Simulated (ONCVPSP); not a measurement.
## Pseudopotential generation, with input and output: Au

Gold (Au, Z = 79), core [Kr] 4d10, reference valence 4f14 5s2 5p6 5d10 6s1, valence charge 33. Level asked for: ONCV potential, PBE, fully relativistic, made with ONCVPSP 4.0.1.

### Outcome

| quantity | value |
| --- | --- |
| outcome | ended with an error |
| hardware | 1 CPU thread, shared host |

### What went wrong

The generator stopped with the message “ERROR pspot: first pseudo wave function has node, program will stop”. In words: the optimised pseudo-wave of the first projector has a node, so the radial equation cannot be inverted for a potential. It was at work on the s channel when it stopped.

### The input
```
# ATOM AND REFERENCE CONFIGURATION
# atsym  z   nc   nv     iexc    psfile
  Au 79.00    9    5        4      upf
#
#   n    l    f
    1    0    2.00
    2    0    2.00
    2    1    6.00
    3    0    2.00
    3    1    6.00
    3    2   10.00
    4    0    2.00
    4    1    6.00
    4    2   10.00
    4    3   14.00
    5    0    2.00
    5    1    6.00
    5    2   10.00
    6    0    1.00
#
# PSEUDOPOTENTIAL AND OPTIMIZATION
# lmax
    3
#
#   l,   rc,      ep,       ncon, nbas, qcut
    0    1.25    0.00    3    6   10.70
    1    1.35    0.00    4    8   11.60
    2    1.75    0.00    4    8   10.00
    3    0.80    0.00    4    7   19.70
#
# LOCAL POTENTIAL
# lloc, lpopt,  rc(5),   dvloc0
    4    4    0.65    0.00
#
# VANDERBILT-KLEINMAN-BYLANDER PROJECTORs
# l, nproj, debl
    0    2    2.60
    1    2    1.30
    2    3    2.80
    3    3    2.30
#
# MODEL CORE CHARGE
# icmod, fcfact, rcfact
    2    0.60    0.95
#
# LOG DERIVATIVE ANALYSIS
# epsh1, epsh2, depsh
   -5.00    5.00    0.04
#
# OUTPUT GRID
# rlmax, drl
    6.00    0.01
#
# TEST CONFIGURATIONS
# ncnf
    4
# nvcnf
#   n    l    f
    5
    4    3   14.00
    5    0    2.00
    5    1    6.00
    5    2   10.00
    6    0    0.00
#
    5
    4    3   14.00
    5    0    2.00
    5    1    6.00
    5    2    9.00
    6    0    0.00
#
    5
    4    3   14.00
    5    0    2.00
    5    1    6.00
    5    2    8.00
    6    0    0.00
#
    5
    4    3   14.00
    5    0    2.00
    5    1    6.00
    5    2   10.00
    6    0    0.50
#
```

Run as:
```bash
oncvpspr.x < Au.dat > Au.out
```

### Log (extracts)
```
ONCVPSP  (Optimized Norm-Conservinng Vanderbilt PSeudopotential)
relativistic version 4.0.1

#   n    l    f        energy (Ha)
    1    0    2.00    -2.9640719D+03
    2    0    2.00    -5.2254295D+02
    2    1    6.00    -4.3353477D+02    -5.0100331D+02
    3    0    2.00    -1.2331907D+02
    3    1    6.00    -9.8764731D+01    -1.1365341D+02
    3    2   10.00    -7.9554891D+01    -8.2754052D+01
    4    0    2.00    -2.6765300D+01
    4    1    6.00    -1.9075271D+01    -2.2645482D+01
    4    2   10.00    -1.1680170D+01    -1.2344908D+01
    4    3   14.00    -2.9109024D+00    -3.0509526D+00
    5    0    2.00    -3.9729321D+00
    5    1    6.00    -2.0339435D+00    -2.6393128D+00
    5    2   10.00    -2.3194165D-01    -2.8800108D-01
    6    0    1.00    -2.1242750D-01

Reference configufation results
  iterations    28
  all-electron total energy (Ha)   -1.90480965D+04

Begin loop to  construct optimized pseudo wave functions
and semi-local pseudopoentials for all angular momenta

Calculating optimized projector #   1

 for l=   0

    Fraction of norm inside rc  0.862364
    Optimizing pswf for qcut=  10.71 a_B^-1,  ecut=  57.40 Ha
    Residual kinetic energy error=  2.59D-06 Ha
 ERROR pspot:  first pseudo wave function has node,          program will stop
 ERROR pspot: try changing psp parameters for this l
```

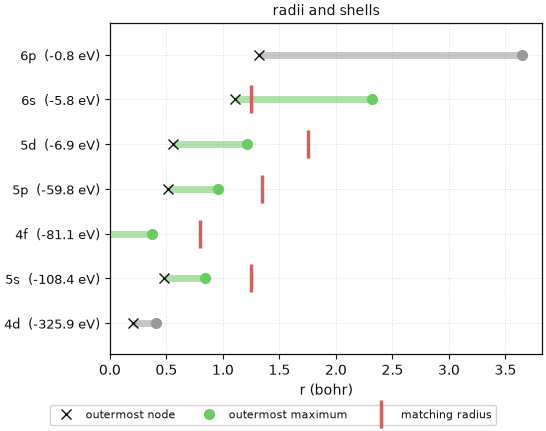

*Outer shells of the all-electron reference atom: each bar runs from the outermost node (or the nucleus) to the outermost maximum of u(r); the tick is the radius chosen for the pseudo-wave. Shells without a tick have no pseudo-wave of their own. Levels, nodes and maxima are from ld1.x, scalar-relativistic.*

- Radii against the shells: 5s: 1.25 bohr, outside the maximum; 4f: 0.80 bohr, outside the maximum; 5p: 1.35 bohr, outside the maximum; 5d: 1.75 bohr, outside the maximum; 6s: 1.25 bohr, between node and maximum.

Time and hardware: the ONCVPSP run behind this lasted 0.26 s of wall time on one thread (processor not recorded).
